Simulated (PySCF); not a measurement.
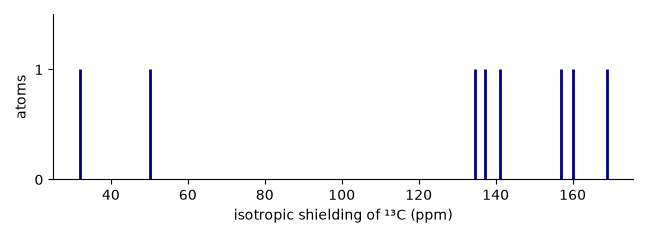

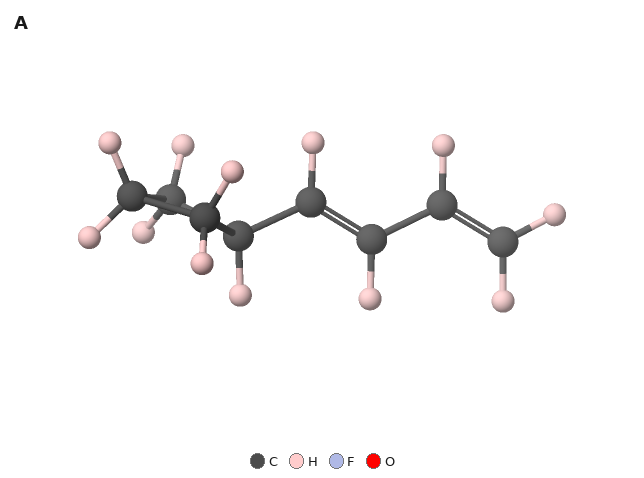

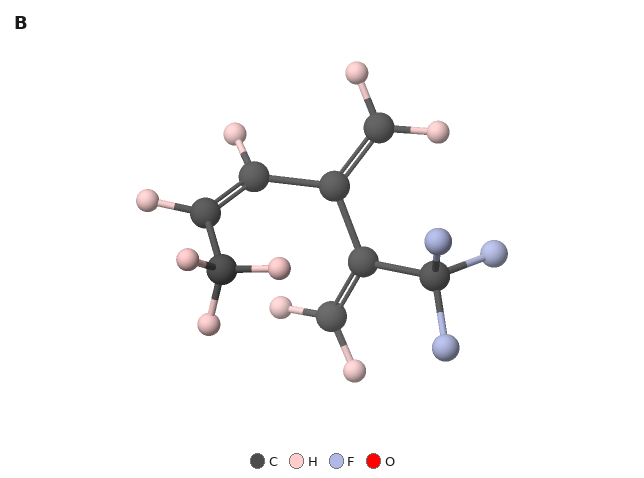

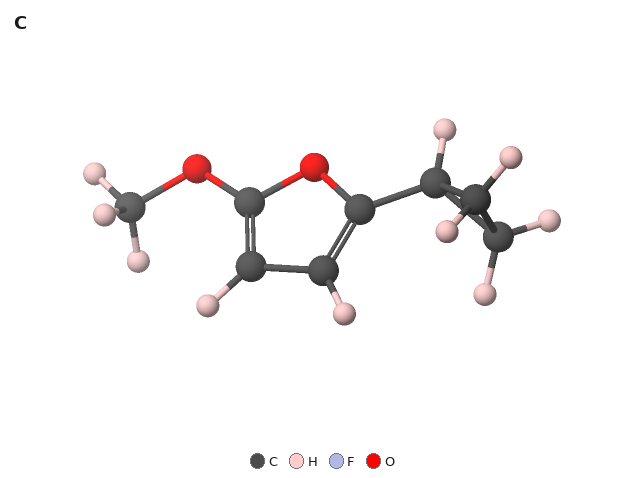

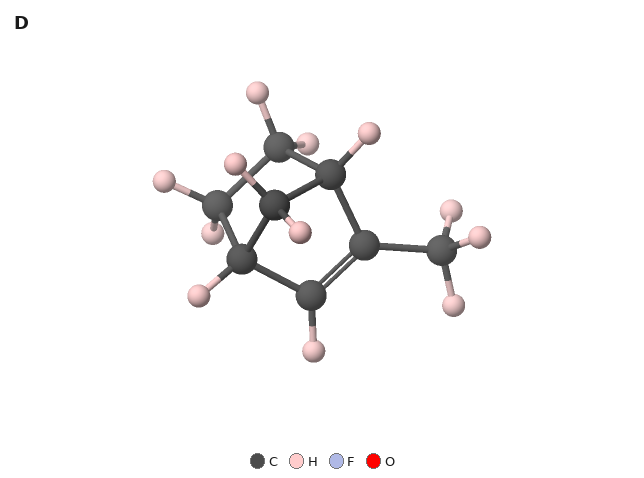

The sticks are computed shieldings of one of the molecules, for one fixed geometry (GFN2-xTB) with near-equal lines merged to their mean. Low shielding means a high chemical shift. Method: GIAO PBE0/pcSseg-1 NMR shielding, non-relativistic, gas phase (PySCF 2.14.0).

Question: Match the spectrum to a structure.

Answer: D, `CC1=C[C@@H]2CC[C@H]1C2`. Its 8 C atoms give lines at 31.9, 50.1, 134.7, 137.3, 141.3, 157.0, 160.1, 168.8 ppm.

Time and hardware: 4 timed runs behind this (PBE0/pcSseg-1 NMR shielding; inputs of 20 atoms) took 24 to 50 s of wall time each, on one thread (processor not recorded).
